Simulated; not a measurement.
# Redistribution: C3H7Cl + CH2FI → C2H4ClI + C2H5F

Gas-phase species: C3H7Cl (2-chloropropane) `CC(C)Cl`, singlet; CH2FI (fluoroiodomethane) `FCI`, singlet; C2H4ClI `CC(Cl)I`, singlet; C2H5F `CCF`, singlet. The partners trade CH3 for I; both sit on C, so the bond types are kept.

Shapes, held fixed at every level: PBE0-D4/def2-TZVP. Programs: an electronic-structure code. The zero-point and thermal change to 298 K, harmonic and unscaled (PBE0-D4/def2-TZVP), is -0.1 kJ/mol.

```json
{"level": "HF/def2-SVP", "kind": "Hartree–Fock", "ΔH(298 K) (kJ/mol)": "+0.8", "less CCSD(T)/def2-TZVPP": "+1.3"}
{"level": "HF/def2-TZVPP", "kind": "Hartree–Fock", "ΔH(298 K) (kJ/mol)": "+3.4", "less CCSD(T)/def2-TZVPP": "+3.9"}
{"level": "r2SCAN-D4/def2-TZVPP", "kind": "meta-GGA", "ΔH(298 K) (kJ/mol)": "+2.8", "less CCSD(T)/def2-TZVPP": "+3.3"}
{"level": "r2SCAN0-D4/def2-TZVPP", "kind": "global hybrid", "ΔH(298 K) (kJ/mol)": "+2.3", "less CCSD(T)/def2-TZVPP": "+2.8"}
{"level": "MP2/def2-SVP", "kind": "perturbation theory", "ΔH(298 K) (kJ/mol)": "-4.1", "less CCSD(T)/def2-TZVPP": "-3.6"}
{"level": "CCSD/def2-SVP", "kind": "coupled cluster or CI", "ΔH(298 K) (kJ/mol)": "-1.3", "less CCSD(T)/def2-TZVPP": "-0.8"}
{"level": "CCSD(T)/def2-TZVPP", "kind": "coupled cluster or CI", "ΔH(298 K) (kJ/mol)": "-0.5", "less CCSD(T)/def2-TZVPP": "0.0"}
```

The highest level, CCSD(T)/def2-TZVPP, gives ΔH(298 K) = -0.5 kJ/mol; the levels span -4.1 to +3.4. That is about zero within the method's error. They disagree on the sign: 4 of 7 are positive. The column of differences is taken from that level and isn't an error. No measured value is set beside it here. For atoms past krypton def2 sets carry core potentials with scalar relativity. Outer-core shells of I are correlated, in sets that cover them unevenly.

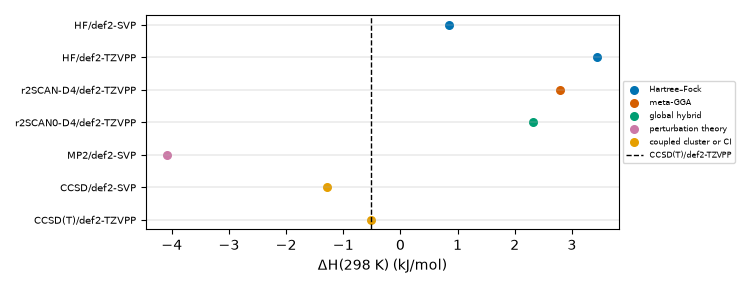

The values of the table, level by level.

Wall-clock times with 5 to 11 atoms in the input: CCSD(T)/def2-SVP single point (4 runs), 0.75 to 4.8 s each; r2SCAN-D4/def2-TZVPP single point (4 runs), 1.3 to 7 s each; r2SCAN0-D4/def2-TZVPP single point (4 runs), 1.2 to 7 s each; CCSD(T)/def2-TZVPP single point (4 runs), 6 s to 6.8 min each; PBE0-D4/def2-TZVP vibrational analysis (4 runs), 12 s to 3.4 min each. They ran on 2 to 4 threads of Arm Neoverse V1 (where recorded). The times give a sense of scale, and aren't a controlled comparison. Some hosts were shared, and the program was a development build.
